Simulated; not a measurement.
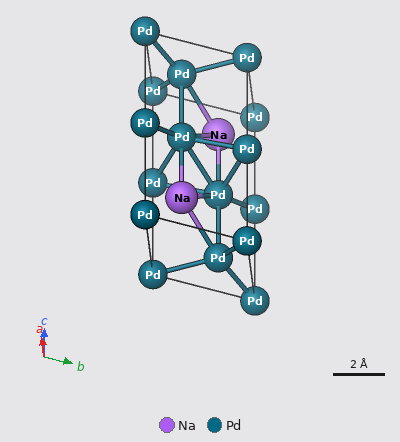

Figure 1. The structure as given in the input (ball-and-stick view of the cell of the calculation, seen at an oblique angle). An atom can appear more than once, as a periodic image.

# NaPd3: band-structure calculation

NaPd3 (P6₃/mmc, 8 atoms in the cell), computed with DFT r2SCAN, scalar-relativistic, plane waves, PAW, no spin polarisation.

The structure was made by a generator, so it may or may not be a known phase. Figures and captions count atoms from 1; the log counts them from 0 in places.

## What the program printed
```
scf.n_extra_bands = 20 over 63 filled bands (N_el = 126.0): the run solves 83 bands
Engine: dft, x86_64-unknown-linux-gnu
Pseudopotentials: kind: paw
Pseudopotential: Na, paw, valence charge 9, recommended cutoff 500 eV (meta_gga), Na.paw
Pseudopotential: Pd, paw, valence charge 18, recommended cutoff 500 eV (meta_gga), Pd.paw
Functional definition: r2SCAN
  parameter k0 = 0.174
  parameter k1 = 0.065
  parameter a1 = 4.9479
  exchange = r2scan_x(k0 = k0, k1 = k1, a1 = a1)
  correlation = r2scan_c
Crystal: 8 atoms, lattice volume = 146.929 Å³
Basis set: ecut = 500 eV, 3721 PW (Γ), exchange–correlation on 144×144×256 points (64 copies of the dense FFT grid, shifted against one another)
Bands: 83, of which v1, the nominal top of the filled ones, is band 63 counted from 1 (62 counted from 0)
Symmetry: 24 space group operations
Space group: P63/mmc (ITA 194), of the structure as read, at distance tolerance 5.3e-5 Å
k-points: 76 of 864
Non-local potential: Na, projectors of the file, l = 0: 3, l = 1: 2, l = 2: 1
Non-local potential: Pd, projectors of the file, l = 0: 2, l = 1: 2, l = 2: 2, l = 3: 1
PAW form: soft (Blöchl's): semilocal exchange-correlation on the pseudo side does not see the compensation charge
PAW frozen core: Na, regenerated for the run's functional (the file was generated under x = pbe(κ = 0.804, μ = 0.2195149727645171), c = pbe(β = 0.06672455060314922))
PAW frozen core: Pd, regenerated for the run's functional (the file was generated under x = pbe(κ = 0.804, μ = 0.2195149727645171), c = pbe(β = 0.06672455060314922))
PAW one-centre angular grid: Na, 302 points (default); XC on 339 of its mesh's 2595 points in the sphere
PAW one-centre angular grid: Pd, 590 points (default); XC on 160 Gauss nodes
Initial density: superposition of atomic densities (neutral atoms: chi_scale 0, normalization atom), corrected by the library's trained network
Initial wavefunctions: pseudopotential atomic-orbital guess
Functional: x = r2scan, c = r2scan; τ floored in thin density (d = 2e-4 eV/Å³)
SCF iter   1: F=—  HF=-44890.831620 eV  |F-HF|=—  |Δ(HF+E_count)|=         —  Δρ=1.72e-2  dr2=4.11e-1  dr2_τ=6.35e-2  ethr=1.77e-3  ⟨swp⟩=5.0  Hψ=22958  notcnv=0  defer=555
preconditioner: auto → LDOS  [metal: Δε(μ)=0.004 eV  Ē_g=13.606 eV  σ=0.100 eV  W_gap=0.02  n_scr=36 (ndim 8)  ℏωp=26.4 eV  f_vac=0.041  D(μ)=8.95/eV (n_scr^D=86)  β→1.0]
SCF iter   2: F=—  HF=-44890.950799 eV  |F-HF|=—  |Δ(HF+E_count)|=   1.19e-1  Δρ=1.61e-2  dr2=3.69e-1  dr2_τ=2.81e-2  ethr=3.26e-4  ⟨swp⟩=2.0  Hψ=10853  notcnv=0  defer=953
SCF iter   3: F=—  HF=-44890.876033 eV  |F-HF|=—  |Δ(HF+E_count)|=   7.48e-2  Δρ=2.65e-3  dr2=1.53e-2  dr2_τ=9.21e-4  ethr=2.93e-4  ⟨swp⟩=2.0  Hψ=8236  notcnv=0  defer=953
SCF iter   4: F=—  HF=-44890.874323 eV  |F-HF|=—  |Δ(HF+E_count)|=   1.71e-3  Δρ=1.03e-3  dr2=2.39e-3  dr2_τ=3.15e-5  ethr=1.21e-5  ⟨swp⟩=1.9  Hψ=7266  notcnv=0  defer=953
SCF iter   5: F=—  HF=-44890.874191 eV  |F-HF|=—  |Δ(HF+E_count)|=   1.32e-4  Δρ=4.66e-4  dr2=4.99e-4  dr2_τ=5.94e-6  ethr=1.89e-6  ⟨swp⟩=1.1  Hψ=5761  notcnv=0  defer=953
SCF iter   6: F=—  HF=-44890.874128 eV  |F-HF|=—  |Δ(HF+E_count)|=   6.28e-5  Δρ=1.70e-4  dr2=6.04e-5  dr2_τ=2.20e-6  ethr=3.96e-7  ⟨swp⟩=2.3  Hψ=7761  notcnv=0  defer=953
SCF iter   7: F=—  HF=-44890.874135 eV  |F-HF|=—  |Δ(HF+E_count)|=   6.78e-6  Δρ=5.57e-5  dr2=6.84e-6  dr2_τ=6.52e-7  ethr=4.80e-8  ⟨swp⟩=2.0  Hψ=7718  notcnv=0  defer=953
SCF iter   8: F=—  HF=-44890.874134 eV  |F-HF|=—  |Δ(HF+E_count)|=   1.02e-6  Δρ=1.55e-5  dr2=2.77e-7  dr2_τ=3.54e-8  ethr=5.43e-9  ⟨swp⟩=2.0  Hψ=7723  notcnv=0  defer=953
SCF iter   9: F=-44890.874134 eV  HF=-44890.874134 eV  |F-HF|=2.86e-9  |Δ(HF+E_count)|=   4.83e-8  Δρ=3.20e-6  dr2=1.17e-8  dr2_τ=1.50e-9  ethr=7.94e-11  ⟨swp⟩=14.5  Hψ=46166  notcnv=0
SCF 1 converged in 9 iterations: F = -44890.874134 eV  dr2 = 1.17e-8
  greatest PAW one-centre occupation: 1.003 electrons in one spin orbital (limit 2), on the Pd atom at site 5 (counted from 0), in its partial waves of l = 0
```

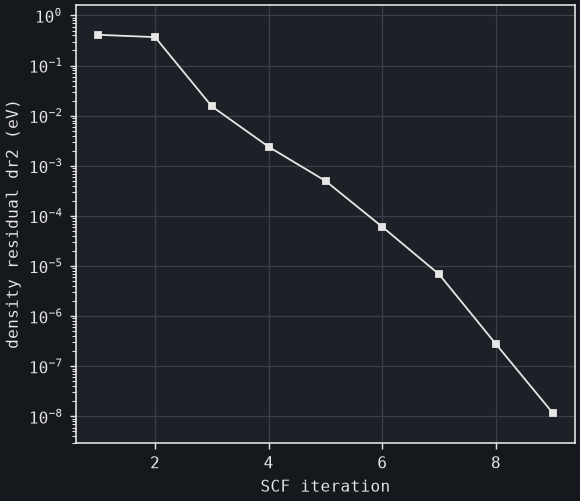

Figure 2. Convergence of the self-consistent field: density residual dr2 against the SCF iteration. The residual falls at every step.

```
NSCF: frozen V_eff on 129 k-points
NSCF: frozen V_eff on 135 k-points
SCF converged after 9 iterations
Free energy (F): -44890.874134 eV
Harris-Foulkes:  -44890.874134 eV  (|F-HF|=2.86e-9)
Internal energy: -44890.830279 eV  (E = F + TS)
E sigma→0 (E₀):  -44890.852206 eV
Entropy (-TS):   -0.043855 eV (-5.482 meV/atom)
Fermi energy:    11.944803 eV
--- Per-component energies (eV) ---
  E_band       = -1983.761849
  E_kinetic    = 3338.525050
  E_local      = -16683.778319  (includes V_loc(G=0)·N_el)
  E_nonlocal   = 1541.086767
  E_hartree    = 6703.879155
  E_xc         = -1031.487330
  E_vxc        = -1501.547899  (∫ρ·V_xc dr)
  E_paw        = -23171.942312  (= ΣΔE_a)
  E_vpaw       = -2199.346548  (= ΣTr[D̂ρ^β])
  E_aug_tail   = 0.000669  (compensation charges beyond the density's cutoff)
  E_vtau       = 113.530494  (kinetic-family band-sum trace: ∫τ·v_τ [+ j·A + Jᵃ·Aᵃ] dr)
  E_ewald      = -15584.348906
  E_core_change = -2.765054  (= ΣΔE_core)
  E_smearing   = -0.043855  (= −TS)
  E_closure    = 0.000000  (closes the sum)
  Σ components = -44890.874134   (vs F -44890.874134, Δ=0.00e0)
--- Forces (eV/Å), atoms counted from 1 ---
  atom   1  Na    -0.00000000     0.00000000     0.00000000
  atom   2  Na    -0.00000000    -0.00000000     0.00000000
  atom   3  Pd    -0.00000000     0.00000000     0.08692460
  atom   4  Pd     0.00000000    -0.00000000     0.08692460
  atom   5  Pd    -0.00000000    -0.00000000    -0.08692460
  atom   6  Pd    -0.00000000     0.00000000    -0.08692460
  atom   7  Pd     0.00000000     0.00000000     0.00000000
  atom   8  Pd     0.00000000     0.00000000     0.00000000
  max |Σ_I F_I| component: 1.94e-17 eV/Å
--- Stress (GPa, compression-positive) ---
       -3.379980       0.000000       0.000000
        0.000000      -3.379980       0.000000
        0.000000       0.000000      -2.499444
  P = ⅓ Tr σ = -3.0865 GPa (-30.865 kbar)
--- Band table (eV; the first three rows and the last of 76) ---
  k-point 0: bands = ["-74.0005", "-73.9998", "-73.9160", "-73.9154", "-73.9117", "-73.9116", "-41.4156", "-41.4150", "-39.0928", "-39.0928", "-39.0913", "-39.0913", "-38.9266", "-38.9266", "-38.9213", "-38.9213", "-38.7809", "-38.7735", "-38.7735", "-38.7696", "-38.7696", "-38.7536", "-38.7202", "-38.6951", "-38.6618", "-38.6595", "-11.8626", "-11.8597", "-11.8512", "-11.8512", "-11.8509", "-11.8509", "6.6269", "7.4920", "8.2224", "8.2224", "8.4230", "8.4230", "9.0042", "9.0042", "9.0193", "9.2053", "9.2053", "9.2384", "9.2384", "9.2889", "9.2889", "9.3362", "9.8063", "10.3429", "10.5192", "10.5205", "10.5205", "10.8788", "10.9011", "10.9011", "11.1921", "11.1921", "11.2060", "11.2060", "11.2421", "11.2421", "11.5708", "11.5708", "11.6952", "17.8498", "17.9551", "19.4025", "19.4025", "19.5540", "19.5540", "21.0963", "21.1977", "21.3628", "21.3628", "21.4302", "21.8527", "21.8527", "22.0222", "22.5037", "22.5037", "22.9385", "23.0646"]
  k-point 1: bands = ["-74.0004", "-73.9998", "-73.9159", "-73.9154", "-73.9117", "-73.9116", "-41.4156", "-41.4151", "-39.0928", "-39.0928", "-39.0915", "-39.0915", "-38.9263", "-38.9263", "-38.9217", "-38.9217", "-38.7796", "-38.7732", "-38.7732", "-38.7699", "-38.7699", "-38.7567", "-38.7172", "-38.6962", "-38.6617", "-38.6597", "-11.8624", "-11.8599", "-11.8511", "-11.8511", "-11.8509", "-11.8509", "6.6765", "7.4243", "8.2345", "8.2345", "8.4079", "8.4079", "9.0175", "9.0175", "9.0544", "9.1925", "9.1925", "9.2392", "9.2392", "9.2838", "9.2838", "9.3462", "9.7427", "10.2364", "10.4215", "10.5458", "10.5458", "10.8712", "10.8712", "10.9654", "11.1859", "11.1859", "11.2039", "11.2039", "11.2789", "11.2789", "11.5537", "11.5537", "12.0391", "16.4545", "19.4318", "19.4318", "19.4335", "19.5691", "19.5691", "21.1092", "21.2253", "21.2600", "21.2600", "21.3931", "21.5967", "21.5967", "21.9476", "22.8216", "22.8216", "23.0494", "23.2439"]
  k-point 2: bands = ["-74.0003", "-73.9999", "-73.9158", "-73.9155", "-73.9117", "-73.9116", "-41.4155", "-41.4152", "-39.0925", "-39.0925", "-39.0917", "-39.0917", "-38.9254", "-38.9254", "-38.9227", "-38.9227", "-38.7760", "-38.7725", "-38.7725", "-38.7706", "-38.7706", "-38.7634", "-38.7109", "-38.6994", "-38.6613", "-38.6601", "-11.8619", "-11.8605", "-11.8511", "-11.8511", "-11.8509", "-11.8509", "6.8174", "7.2475", "8.2684", "8.2684", "8.3682", "8.3682", "9.0537", "9.0537", "9.1487", "9.1549", "9.1549", "9.2453", "9.2453", "9.2713", "9.2713", "9.3495", "9.6539", "9.9072", "10.5866", "10.6135", "10.6135", "10.7976", "10.7976", "10.9098", "11.1854", "11.1854", "11.1983", "11.1983", "11.3528", "11.3528", "11.5055", "11.5055", "12.8571", "15.1170", "19.5044", "19.5044", "19.5925", "19.5925", "20.9435", "21.1008", "21.1008", "21.1483", "21.2657", "21.2657", "21.2690", "21.3511", "21.8501", "23.2174", "23.3176", "23.3176", "23.5801"]
  k-point 75: bands = ["-73.9858", "-73.9858", "-73.9231", "-73.9231", "-73.9187", "-73.9187", "-41.4154", "-41.4154", "-39.0939", "-39.0939", "-39.0939", "-39.0939", "-38.9331", "-38.9331", "-38.8693", "-38.8693", "-38.8133", "-38.8133", "-38.8097", "-38.8097", "-38.7577", "-38.7577", "-38.6980", "-38.6980", "-38.6424", "-38.6424", "-11.8604", "-11.8604", "-11.8539", "-11.8539", "-11.8538", "-11.8538", "8.0964", "8.0964", "8.1051", "8.1051", "8.4537", "8.4537", "8.7358", "8.7358", "8.9807", "8.9807", "9.0365", "9.0365", "9.7362", "9.7362", "10.0964", "10.0964", "10.2843", "10.2843", "10.5945", "10.5945", "10.6662", "10.6662", "10.9511", "10.9511", "11.0761", "11.0761", "11.5166", "11.5166", "11.9497", "11.9497", "12.3624", "12.3624", "12.7177", "12.7177", "12.8484", "12.8484", "16.3148", "16.3148", "17.7445", "17.7445", "19.9070", "19.9070", "24.1479", "24.1479", "24.2175", "24.2175", "24.2595", "24.2595", "26.1276", "26.1276", "26.5046"]
--- Löwdin populations: 8 sites ---
  site symbol       q [e]
     0     Na      9.4004
     1     Na      9.4004
     2     Pd     17.5504
     3     Pd     17.5504
     4     Pd     17.5504
     5     Pd     17.5504
     6     Pd     17.4707
     7     Pd     17.4707
  spilling = 0.016321 (of n_electrons = 126.000000)
--- Bader charges: 8 sites ---
  site symbol  charge [e]  shift [e]
     0     Na      0.8005     0.0001
     1     Na      0.8005     0.0001
     2     Pd     -0.3010     0.0003
     3     Pd     -0.3010     0.0003
     4     Pd     -0.3010     0.0003
     5     Pd     -0.3010     0.0003
     6     Pd     -0.1984     0.0006
     7     Pd     -0.1984     0.0006
  estimated error of the sums over rays = 4.8e-4 e
```

## File populations.tsv
```
# site	symbol	l	j	q
# orbitals = lowdin
# n_electrons = 126.000000
# spilling = 0.016321
0	Na	0_2S	-	1.998696
0	Na	0_3S	-	1.401955
0	Na	1_2P	-	5.999718
1	Na	0_2S	-	1.998696
1	Na	0_3S	-	1.401955
1	Na	1_2P	-	5.999718
2	Pd	0_4S	-	1.996370
2	Pd	1_4P	-	5.998308
2	Pd	2_4D	-	9.555702
3	Pd	0_4S	-	1.996370
3	Pd	1_4P	-	5.998308
3	Pd	2_4D	-	9.555702
4	Pd	0_4S	-	1.996370
4	Pd	1_4P	-	5.998308
4	Pd	2_4D	-	9.555702
5	Pd	0_4S	-	1.996370
5	Pd	1_4P	-	5.998308
5	Pd	2_4D	-	9.555702
6	Pd	0_4S	-	1.997052
6	Pd	1_4P	-	5.998594
6	Pd	2_4D	-	9.475013
7	Pd	0_4S	-	1.997052
7	Pd	1_4P	-	5.998594
7	Pd	2_4D	-	9.475013
```

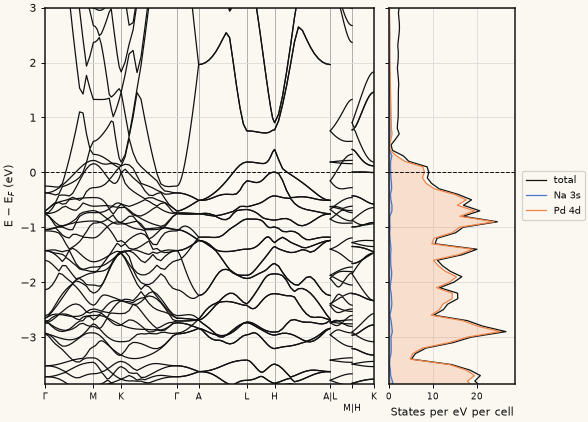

Figure 3. Band structure along Γ–M–K–Γ–A–L–H–A|L–M|H–K and density of states (projected on Löwdin-orthogonalised atomic shells), with energies from the Fermi level. Bands cross the Fermi level: a metal at this level of theory.

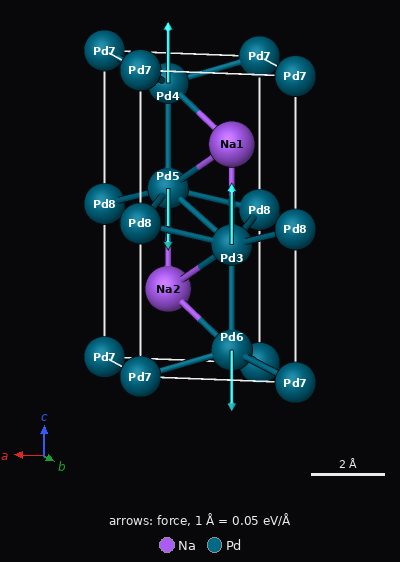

Figure 4. Forces on the atoms as teal arrows (ball-and-stick view of the cell of the calculation, seen at an oblique angle; atoms are numbered from 1 in the order of the input). The largest act on Pd3, Pd4, Pd5, Pd6 (0.09 eV/Å). The geometry is not a stationary point of this energy.

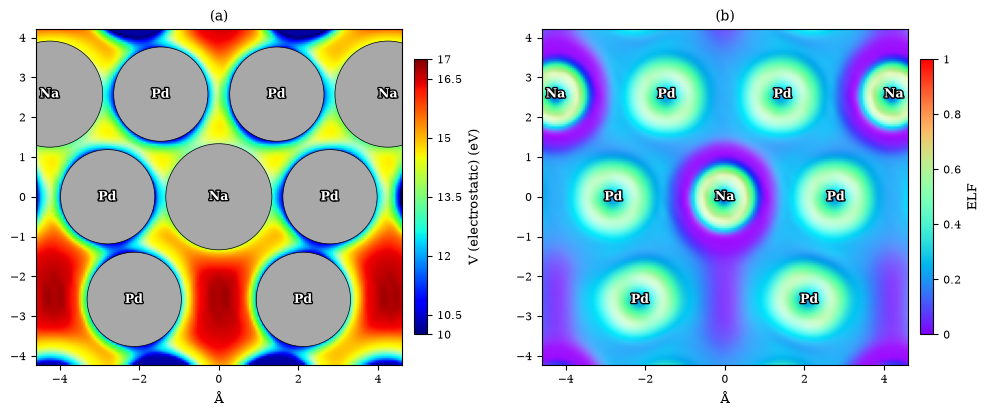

Figure 5. (a) electrostatic potential energy of an electron; (b) ELF on the (110) plane of the conventional cell. Grey discs, where drawn, cover atomic cores. Atoms in the plane: Na and Pd. Pd–Pd (2.66 Å): the ELF is about 0.20 at the midpoint (no localised pair between them). Na–Pd (2.79 Å): the ELF is about 0.15 at the midpoint; no localised pair between them. Pd–Pd (2.90 Å): the ELF is about 0.20 at the midpoint; no localised pair between them. Na–Pd (2.96 Å): the ELF is about 0.15 at the midpoint; no shared electron pair. The strong features right at Na and Pd lie inside the PAW spheres (semicore, d or f shells) and say nothing about bonding. Outside the cores the potential energy rises away from the atoms and is highest about 2.0 Å from the nearest atoms; outside the discs it spans about 7 eV, and its zero is arbitrary. The fields are those of the smooth PAW valence density.

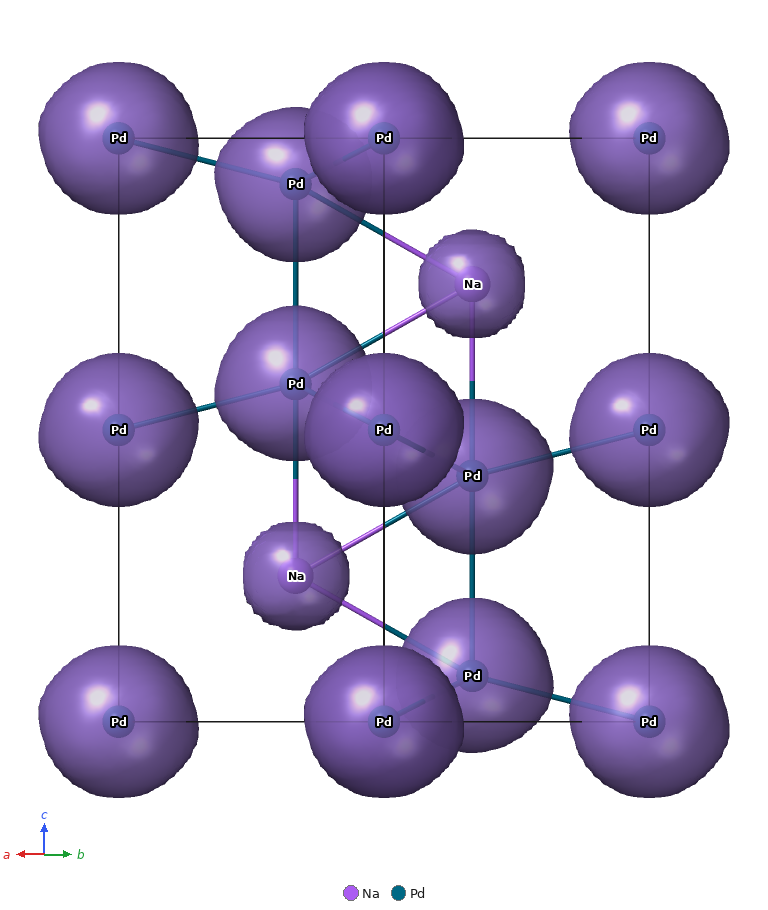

Figure 6. Isosurface of the valence pseudo-density at 0.4 e/Å³ (purple), seen along [110]. Sticks mark near contacts. The outline is the cell set on symmetry axes. At this value the density breaks into separate islands; it holds about 85 % of the electrons treated as valence (semicore included). It is pinched off along the Pd–Pd (2.66 Å), Na–Pd (2.79 Å), Pd–Pd (2.90 Å) and Na–Pd (2.96 Å) contacts. On the grid the lowest density along these lines, outside the cores, is 0.34 e/Å³ (Pd–Pd, 2.66 Å), 0.1 e/Å³ (Na–Pd, 2.79 Å), 0.24 e/Å³ (Pd–Pd, 2.90 Å) and 0.07 e/Å³ (Na–Pd, 2.96 Å).

The run was set up as follows.

## Input file
```yaml
crystal:
  lattice:
    - [4.4668389219, 2.89e-08, 0.0]
    - [-2.233419486, 3.8683959666, 0.0]
    - [0.0, 0.0, 8.5031082]
  atoms:
    - { symbol: Na, position: [0.3333333333, 0.6666666667, 0.75] }
    - { symbol: Na, position: [0.6666666667, 0.3333333333, 0.25] }
    - { symbol: Pd, position: [0.3333333333, 0.6666666667, 0.421459] }
    - { symbol: Pd, position: [0.6666666667, 0.3333333333, 0.921459] }
    - { symbol: Pd, position: [0.6666666667, 0.3333333333, 0.578541] }
    - { symbol: Pd, position: [0.3333333333, 0.6666666667, 0.078541] }
    - { symbol: Pd, position: [0.0, 0.0, 0.0] }
    - { symbol: Pd, position: [0.0, 0.0, 0.5] }
basis:
  ecutwfc: 500
kpoints:
  mp_grid: { grid: [12, 12, 6] }
  band_path:
    path:
      - [[0.0, 0.0, 0.0], [0.5, 0.0, 0.0], [0.33333333, 0.33333333, 0.0], [0.0, 0.0, 0.0], [0.0, 0.0, 0.5], [0.5, 0.0, 0.5], [0.33333333, 0.33333333, 0.5], [0.0, 0.0, 0.5]]
      - [[0.5, 0.0, 0.5], [0.5, 0.0, 0.0]]
      - [[0.33333333, 0.33333333, 0.5], [0.33333333, 0.33333333, 0.0]]
    npoints: 14
hamiltonian:
  xc: r2scan
scf:
  occupations: { method: gaussian, width: 0.1 }
  n_extra_bands: 20
output:
  forces: true
  stress: true
  eigenvalues: true
  populations: true
  dos: { projected: true, de: 0.02, nscf_kmesh: { grid: [15, 15, 8] } }
  bader: true
  write_density: true
  write_potential: true
  elf: true
  volumetric_format: npy
```

Launched with:
```bash
dft run input.yaml --threads 4 --pin off --max-ram 8192MiB --backend cpu --events-out ev --progress --plain --runs-dir out
```

## Summary

| quantity | value |
| --- | --- |
| outcome | converged |
| space group (tolerance 0.01 Å) | P6₃/mmc (194) |
| electrons treated | 126 |
| free energy | −44890.8741 eV |
| Fermi energy | 11.945 eV |
| gap on the k-point mesh | none (metallic) |
| pressure | −3.09 GPa |
| largest force (length of the vector) | 0.087 eV/Å |
| hardware | 4 threads of Intel Xeon (Granite Rapids), 176 GiB of memory available, shared host |
| wall time | 44 s (CPU time 2.9 min) |
| peak memory | 1.9 GiB |
